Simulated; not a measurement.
# GaP (oS24): the structure under pressure

The task, for GaP (oS24): follow the structure under pressure.

Method: DFT PBEsol, scalar-relativistic, plane waves, PAW.

### 1 The structure to begin with

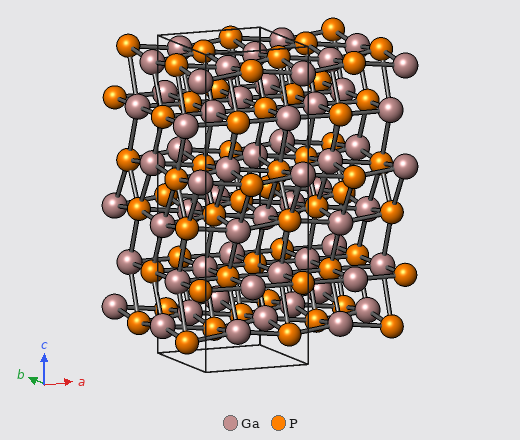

The starting structure, seen slightly off an axis (gallium pink, phosphorus orange). 2×2×1 cells are drawn. The cell drawn here is the conventional one.

Structure file:

```
Ga P
1.0
     2.31050   -2.46350    0.00000
     2.31050    2.46350    0.00000
     0.00000    0.00000   13.33500
Ga P
6 6
Direct
  0.89360 0.10640 0.59090
  0.10640 0.89360 0.40910
  0.10640 0.89360 0.09090
  0.89360 0.10640 0.90910
  0.41510 0.58490 0.25000
  0.58490 0.41510 0.75000
  0.61100 0.38900 0.07030
  0.38900 0.61100 0.92970
  0.38900 0.61100 0.57030
  0.61100 0.38900 0.42970
  0.89160 0.10840 0.25000
  0.10840 0.89160 0.75000
```

### 2 Cell and atoms relaxed at 30.7 GPa

File input.yaml:

```yaml
crystal:
  lattice:
    - [2.3105, -2.4635, 0.0]
    - [2.3105, 2.4635, 0.0]
    - [0.0, 0.0, 13.335]
  atoms:
    - { symbol: Ga, position: [0.8936, 0.1064, 0.5909] }
    - { symbol: Ga, position: [0.1064, 0.8936, 0.4091] }
    - { symbol: Ga, position: [0.1064, 0.8936, 0.0909] }
    - { symbol: Ga, position: [0.8936, 0.1064, 0.9091] }
    - { symbol: Ga, position: [0.4151, 0.5849, 0.25] }
    - { symbol: Ga, position: [0.5849, 0.4151, 0.75] }
    - { symbol: P, position: [0.611, 0.389, 0.0703] }
    - { symbol: P, position: [0.389, 0.611, 0.9297] }
    - { symbol: P, position: [0.389, 0.611, 0.5703] }
    - { symbol: P, position: [0.611, 0.389, 0.4297] }
    - { symbol: P, position: [0.8916, 0.1084, 0.25] }
    - { symbol: P, position: [0.1084, 0.8916, 0.75] }
scf:
  occupations: { method: gaussian, width: 0.1 }
output:
  forces: true
  stress: true
  eigenvalues: true
  write_density: true
  write_potential: true
  elf: true
  volumetric_format: npy
hamiltonian:
  xc: pbesol
basis:
  ecutwfc: 500
kpoints:
  mp_grid: { grid: [12, 12, 4] }
relax:
  f_tol: 0.005
  max_steps: 60
  cell: { stress_tol: 0.05, p_target: 30.7 }
```

Run with:

```bash
dft run input.yaml --threads 4 --pin off --max-ram 10240MiB --backend cpu --events-out ev --progress --plain --runs-dir out
```

The program printed:

```text
Warning: RAYON_NUM_THREADS=4 ignored (pool sized by the plan → 4); use --threads N
Engine: dft, x86_64-unknown-linux-gnu
Pseudopotentials: kind: paw
Pseudopotential: Ga, paw, valence charge 13, recommended cutoff 420 eV (normal), Ga.paw
Pseudopotential: P, paw, valence charge 5, recommended cutoff 420 eV (normal), P.paw
Functional definition: PBEsol
  exchange = pbesol_x
  correlation = pbesol_c
Crystal: 12 atoms, lattice volume = 151.803 Å³
Basis set: ecut = 500 eV, 3817 PW (Γ), exchange–correlation on 50×50×200 points (8 copies of the dense FFT grid, shifted against one another)
Bands: 66, of which v1, the nominal top of the filled ones, is band 54 counted from 1 (53 counted from 0)
Symmetry: 8 space group operations
Space group: Cmcm (ITA 63), of the structure as read, at distance tolerance 5.3e-5 Å
k-points: 129 of 576
Non-local potential: Ga, projectors of the file, l = 0: 2, l = 1: 2, l = 2: 3, l = 3: 1
Non-local potential: P, projectors of the file, l = 0: 2, l = 1: 2, l = 2: 2
PAW form: soft (Blöchl's): semilocal exchange-correlation on the pseudo side does not see the compensation charge
PAW frozen core: Ga, regenerated for the run's functional, and the local potential with it (the file was generated under x = pbe(κ = 0.804, μ = 0.2195149727645171), c = pbe(β = 0.06672455060314922))
PAW frozen core: P, regenerated for the run's functional, and the local potential with it (the file was generated under x = pbe(κ = 0.804, μ = 0.2195149727645171), c = pbe(β = 0.06672455060314922))
PAW one-centre angular grid: Ga, 590 points (default); XC on 64 Gauss nodes
PAW one-centre angular grid: P, 110 points (default); XC on 64 Gauss nodes
Initial density: superposition of atomic densities (neutral atoms: chi_scale 0, normalization atom), corrected by the library's trained network
Initial wavefunctions: pseudopotential atomic-orbital guess
Functional: x = pbesol(κ = 0.804, μ = 0.12345679012345678), c = pbesol(β = 0.046)
SCF iter   1: F=—  HF=-26896.127182 eV  |F-HF|=—  |Δ(HF+E_count)|=         —  Δρ=5.61e-3  dr2=4.04e-2  ethr=1.77e-3  ⟨swp⟩=7.5  Hψ=35603  notcnv=0  defer=55
preconditioner: auto → Kerker (q_TF=auto, 2.578 Å⁻¹)  [metal: Δε(μ)=0.006 eV  Ē_g=14.568 eV  σ=0.100 eV  W_gap=0.04  n_scr=40 (ndim 8)  ℏωp=31.3 eV  f_vac=0.000  D(μ)=3.19/eV (n_scr^D=20)]
SCF iter   2: F=—  HF=-26896.116462 eV  |F-HF|=—  |Δ(HF+E_count)|=   1.07e-2  Δρ=2.93e-3  dr2=1.57e-2  ethr=3.74e-5  ⟨swp⟩=2.0  Hψ=14097  notcnv=0  defer=80
SCF iter   3: F=—  HF=-26896.112256 eV  |F-HF|=—  |Δ(HF+E_count)|=   4.21e-3  Δρ=1.25e-3  dr2=1.80e-3  ethr=1.45e-5  ⟨swp⟩=2.8  Hψ=14659  notcnv=0  defer=80
SCF iter   4: F=—  HF=-26896.111046 eV  |F-HF|=—  |Δ(HF+E_count)|=   1.21e-3  Δρ=2.84e-4  dr2=7.89e-5  ethr=1.67e-6  ⟨swp⟩=2.0  Hψ=14856  notcnv=0  defer=80
SCF iter   5: F=—  HF=-26896.111036 eV  |F-HF|=—  |Δ(HF+E_count)|=   1.01e-5  Δρ=7.88e-5  dr2=1.03e-5  ethr=7.30e-8  ⟨swp⟩=2.0  Hψ=11855  notcnv=0  defer=80
SCF iter   6: F=—  HF=-26896.111033 eV  |F-HF|=—  |Δ(HF+E_count)|=   2.64e-6  Δρ=1.78e-5  dr2=4.08e-7  ethr=9.51e-9  ⟨swp⟩=2.0  Hψ=11174  notcnv=0  defer=80
SCF iter   7: F=—  HF=-26896.111033 eV  |F-HF|=—  |Δ(HF+E_count)|=   6.16e-8  Δρ=1.07e-5  dr2=1.46e-7  ethr=9.26e-11  ⟨swp⟩=13.2  Hψ=74607  notcnv=0
SCF iter   8: F=-26896.111033 eV  HF=-26896.111033 eV  |F-HF|=8.12e-9  |Δ(HF+E_count)|=   1.68e-7  Δρ=2.77e-6  dr2=1.23e-8  ethr=9.26e-11  ⟨swp⟩=8.5  Hψ=57634  notcnv=0
SCF 1 converged in 8 iterations: F = -26896.111033 eV  dr2 = 1.23e-8
  Residual-converged pass: ⟨swp⟩=1.0  Hψ=9041  notcnv=0  max |occ|·‖R‖ = 7.0e-9 eV (tolerance 1.0e-8 eV)  dr2=1.23e-8  dr2_onsite=1.38e-9  max |Δocc| = 3.1e-11
relax step   1: F+E_penalty+E_count = -26896.11103332 eV  Δ(F+E_penalty+E_count) = +0.000e0 eV  max|allowed force component| = 3.924e-1 eV/Å  Δτ_max = 0.0000 Å  P = +38.141 GPa  Ω = 151.803 Å³  (8 SCF iters, dr2 threshold 1.00e-7 eV, accepted)
[... from here on, the SCF cycles and remarks between the steps are left out ...]
relax step   2: F+E_penalty+E_count = -26897.06693727 eV  Δ(F+E_penalty+E_count) = -9.559e-1 eV  max|allowed force component| = 1.739e-1 eV/Å  Δτ_max = 0.0081 Å  P = +31.387 GPa  Ω = 156.183 Å³  energy of the carried Pulay correction = -5.412e-4 eV  (6 SCF iters, dr2 threshold 1.20e-6 eV, accepted)
relax step   3: F+E_penalty+E_count = -26897.15247849 eV  Δ(F+E_penalty+E_count) = -8.554e-2 eV  max|allowed force component| = 7.725e-2 eV/Å  Δτ_max = 0.0075 Å  P = +30.682 GPa  Ω = 156.602 Å³  energy of the carried Pulay correction = -5.922e-4 eV  (4 SCF iters, dr2 threshold 1.20e-6 eV, accepted)
relax step   4: F+E_penalty+E_count = -26897.14137888 eV  Δ(F+E_penalty+E_count) = +1.110e-2 eV  max|allowed force component| = 3.435e-2 eV/Å  Δτ_max = 0.0143 Å  P = +30.724 GPa  Ω = 156.536 Å³  energy of the carried Pulay correction = -5.841e-4 eV  (6 SCF iters, dr2 threshold 3.73e-7 eV, accepted)
relax step   5: F+E_penalty+E_count = -26897.13682314 eV  Δ(F+E_penalty+E_count) = +4.556e-3 eV  max|allowed force component| = 1.655e-2 eV/Å  Δτ_max = 0.0071 Å  P = +30.671 GPa  Ω = 156.510 Å³  energy of the carried Pulay correction = -5.810e-4 eV  (5 SCF iters, dr2 threshold 7.37e-8 eV, accepted)
relax step   6: F+E_penalty+E_count = -26897.13188762 eV  Δ(F+E_penalty+E_count) = +4.936e-3 eV  max|allowed force component| = 7.805e-3 eV/Å  Δτ_max = 0.0028 Å  P = +30.703 GPa  Ω = 156.484 Å³  energy of the carried Pulay correction = -5.778e-4 eV  (5 SCF iters, dr2 threshold 2.64e-8 eV, accepted)
relax step   7: F+E_penalty+E_count = -26897.13309311 eV  Δ(F+E_penalty+E_count) = -1.205e-3 eV  max|allowed force component| = 3.355e-4 eV/Å  Δτ_max = 0.0013 Å  P = +30.699 GPa  Ω = 156.490 Å³  energy of the carried Pulay correction = -5.785e-4 eV  (5 SCF iters, dr2 threshold 3.81e-9 eV, accepted)
relax step   8: F+E_penalty+E_count = -26897.13373615 eV  Δ(F+E_penalty+E_count) = -6.430e-4 eV  max|allowed force component| = 3.332e-4 eV/Å  Δτ_max = 0.0000 Å  P = +30.703 GPa  Ω = 156.490 Å³  stress off target by 1.17e-2 GPa  SCF on the basis re-selected at this cell (its energy is not comparable with the rows above)  (6 SCF iters)
basis re-selected at this cell: Δ(F+E_penalty+E_count) = -6.430e-4 eV, ΔP = +0.004 GPa vs the last step (what re-selecting the basis moved, of the pressure what is left beyond the Pulay correction that the steps carried, after the strain that the cell walked since its last selection, with what the two solves' SCF thresholds leave and, on support functions, any second-order correction that the steps lacked; it is no measure of the basis error at this ecutwfc). This SCF's stress stands 1.17e-2 GPa from its target on what of the cell is left free (relax.cell.stress_tol is 5.00e-2 GPa) and its largest allowed force component is 3.33e-4 eV/Å (relax.f_tol is 5.00e-3 eV/Å): within both
SCF converged after 6 iterations
Free energy (F): -26897.133736 eV
Harris-Foulkes:  -26897.133736 eV  (|F-HF|=1.46e-11)
Internal energy: -26897.116424 eV  (E = F + TS)
E sigma→0 (E₀):  -26897.125080 eV
Entropy (-TS):   -0.017312 eV (-1.443 meV/atom)
Fermi energy:    14.197803 eV
--- Per-component energies (eV) ---
  E_band       = 283.749919
  E_kinetic    = 1168.632290
  E_local      = -10723.840218  (includes V_loc(G=0)·N_el)
  E_nonlocal   = 2760.529237
  E_hartree    = 5163.419002
  E_xc         = -806.170471
  E_vxc        = -750.388607  (∫ρ·V_xc dr)
  E_paw        = -15013.543502  (= ΣΔE_a)
  E_vpaw       = -2498.020448  (= ΣTr[D̂ρ^β])
  E_aug_tail   = -0.000218  (compensation charges beyond the density's cutoff)
  E_ewald      = -9451.596988
  E_core_change = 5.454443  (= ΣΔE_core)
  E_smearing   = -0.017312  (= −TS)
  E_closure    = 0.000000  (closes the sum)
  Σ components = -26897.133736   (vs F -26897.133736, Δ=0.00e0)
--- Forces (eV/Å), atoms counted from 1 ---
  atom   1  Ga     0.00000000     0.00019195     0.00002793
  atom   2  Ga     0.00000000    -0.00019195    -0.00002793
  atom   3  Ga    -0.00000000    -0.00019195     0.00002793
  atom   4  Ga     0.00000000     0.00019195    -0.00002793
  atom   5  Ga    -0.00000000    -0.00033325    -0.00000000
  atom   6  Ga     0.00000000     0.00033325     0.00000000
  atom   7  P      0.00000000     0.00011542    -0.00013801
  atom   8  P     -0.00000000    -0.00011542     0.00013801
  atom   9  P     -0.00000000    -0.00011542    -0.00013801
  atom  10  P      0.00000000     0.00011542     0.00013801
  atom  11  P      0.00000000     0.00010935     0.00000000
  atom  12  P     -0.00000000    -0.00010935    -0.00000000
  max |Σ_I F_I| component: 3.04e-18 eV/Å
--- Stress (GPa, compression-positive) ---
       30.711729       0.000000      -0.000000
        0.000000      30.696891      -0.000000
       -0.000000      -0.000000      30.700506
  P = ⅓ Tr σ = 30.7030 GPa (307.030 kbar)
--- Band table (eV; the first three rows and the last of 129) ---
  k-point 0: bands = ["-2.3072", "-1.9484", "-1.7122", "-1.6585", "-1.5276", "-1.4675", "-1.4276", "-1.3814", "-1.3759", "-1.3622", "-1.3545", "-1.3521", "-1.3320", "-1.3127", "-1.2815", "-1.2808", "-1.2750", "-1.2724", "-1.2658", "-1.2569", "-1.2355", "-1.2243", "-1.2039", "-1.1730", "-1.1673", "-1.1614", "-1.1428", "-1.1369", "-1.1277", "-1.1081", "-1.1080", "-1.0539", "-0.9043", "0.8961", "1.5372", "4.6159", "5.7301", "9.5071", "9.6202", "9.8991", "9.9155", "10.1141", "10.3276", "10.4330", "10.4784", "10.6332", "10.7449", "10.8935", "11.3409", "11.4035", "11.4210", "13.1832", "13.3674", "13.4382", "14.0140", "14.2402", "16.2931", "16.5202", "16.6376", "16.9101", "17.1952", "17.4625", "17.5687", "17.8157", "18.3851", "19.4552"]
[... 3 lines left out ...]
--- Relaxed structure (7 steps of the walk, 7 accepted, 1 SCFs on fresh bases) ---
  F+E_penalty+E_count = -26897.13373615 eV   max|allowed force component| = 3.332e-4 eV/Å   (the final SCF, on the basis selected at the relaxed cell)
  cell:  # Å, volume = 156.4897 Å³
    - [2.340192739471451, -2.4940948789365636, -2.3288127049312365e-18]
    - [2.340192739471451, 2.4940948789365636, -2.328812704931219e-18]
    - [-1.344069137427309e-17, 4.7180846616838706e-32, 13.405754976998958]
  atoms:
    - { symbol: Ga, position: [0.8954683008891007, 0.10453169911089927, 0.5909202999682565] }
    - { symbol: Ga, position: [0.10453169911089927, 0.8954683008891007, 0.40907970003174354] }
    - { symbol: Ga, position: [0.10453169911089927, 0.8954683008891007, 0.09092029996825643] }
    - { symbol: Ga, position: [0.8954683008891007, 0.10453169911089927, 0.9090797000317437] }
    - { symbol: Ga, position: [0.4131377409459047, 0.5868622590540952, 0.25] }
    - { symbol: Ga, position: [0.5868622590540952, 0.4131377409459047, 0.75] }
    - { symbol: P, position: [0.6082666133150234, 0.3917333866849764, 0.0720166073390142] }
    - { symbol: P, position: [0.3917333866849764, 0.6082666133150234, 0.9279833926609857] }
    - { symbol: P, position: [0.3917333866849764, 0.6082666133150234, 0.5720166073390142] }
    - { symbol: P, position: [0.6082666133150234, 0.3917333866849764, 0.4279833926609859] }
    - { symbol: P, position: [0.8886674670909278, 0.11133253290907202, 0.25] }
    - { symbol: P, position: [0.11133253290907202, 0.8886674670909278, 0.75] }
```

Wall time 5.7 min (4 threads of Intel Xeon at 2.70GHz, shared host); peak memory 1.5 GiB.

Step by step:

| step | E - E(step 1) (eV/cell) | largest force component (eV/Å) | pressure (GPa) | volume (Å³) |
| --- | --- | --- | --- | --- |
| 1 | 0.0000 | 0.3924 | 38.14 | 151.80 |
| 2 | -0.9559 | 0.1739 | 31.39 | 156.18 |
| 3 | -1.0414 | 0.0772 | 30.68 | 156.60 |
| 4 | -1.0303 | 0.0343 | 30.72 | 156.54 |
| 5 | -1.0258 | 0.0165 | 30.67 | 156.51 |
| 6 | -1.0209 | 0.0078 | 30.70 | 156.48 |
| 7 | -1.0221 | 0.0003 | 30.70 | 156.49 |
| 8 | -1.0227 | 0.0003 | 30.70 | 156.49 |

Step 1 is the start. Step 8 repeats the geometry before it on a plane-wave basis chosen anew for that cell, so its energy need not be comparable with the rows above.

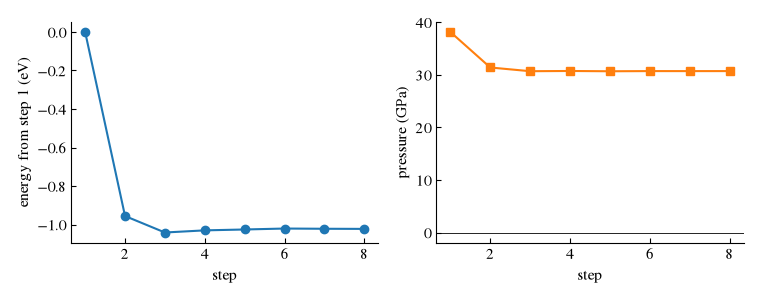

Energy and pressure along the relaxation.

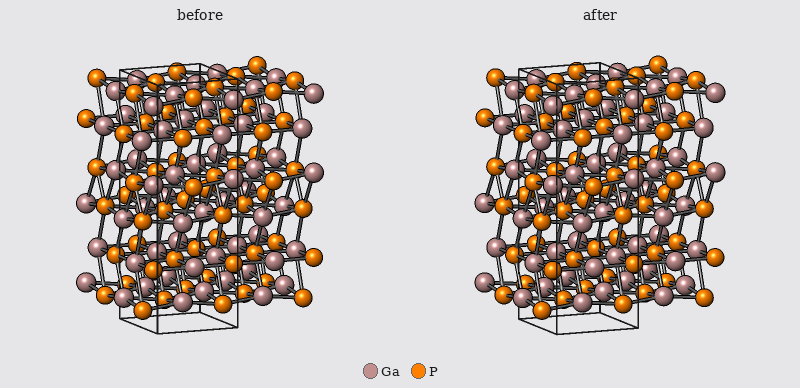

Before and after, at one scale. The change is too small to see at this scale.

Lengths and angles in the start's conventional setting:

«Before» is this run's own start.

|  | before | after | change |
| --- | --- | --- | --- |
| a (Å) | 4.621 | 4.680 | +1.3 % |
| b (Å) | 4.927 | 4.988 | +1.2 % |
| c (Å) | 13.335 | 13.406 | +0.5 % |
| volume (Å³/atom) | 12.65 | 13.04 | +3.1 % |
| shortest distance (Å) | 2.171 | 2.212 | +1.9 % |
| space group (0.01 Å) | Cmcm | Cmcm | same |

Forces and stress were held to the start's 8 operations: a distortion of lower symmetry was not tested.

The maps below are laid out on this run's own conventional cell (a, b, c = 4.680, 4.988, 13.406 Å).

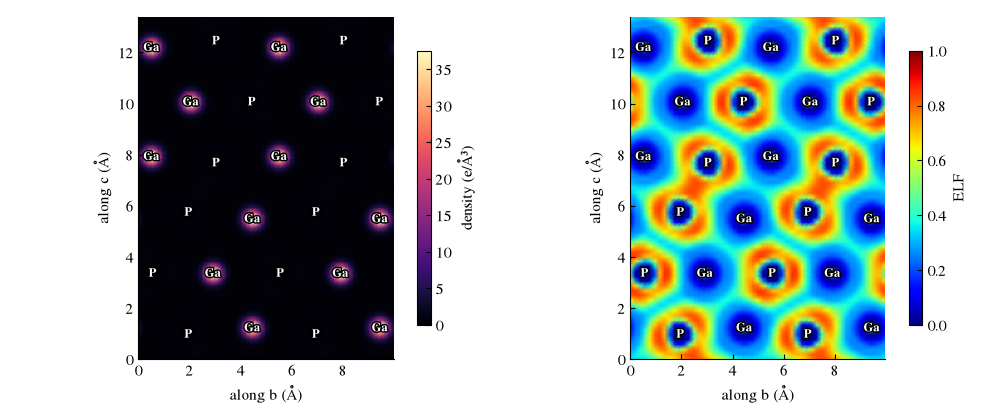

Density (left) and ELF (right) in a lattice plane of the grid's cell (edges 4.99 and 13.41 Å, at 0.000 of the third edge), which holds Ga and P. Only atoms in the plane are labelled; the density scale stops at 37.54 e/Å³. Both are smooth fields of the valence electrons: close to the nuclei they are not physical.

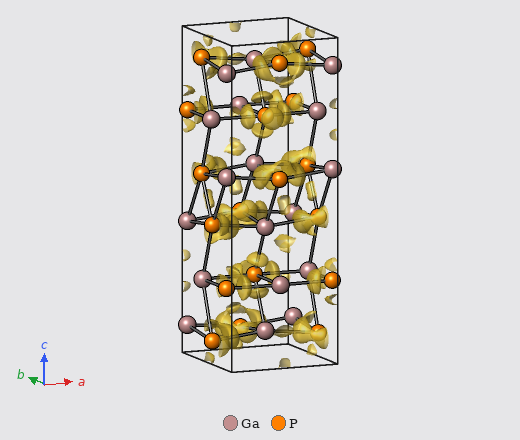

Surface of ELF = 0.79, drawn in one cell.

Maxima of ELF outside the ion cores: 0.89 on the P–Ga line, 0.8 Å from P; 0.85 in the shell around P, 0.8 Å from P; 0.83 on the P–P line, 1.1 Å from P.

(Continued in part 2 of 3.)
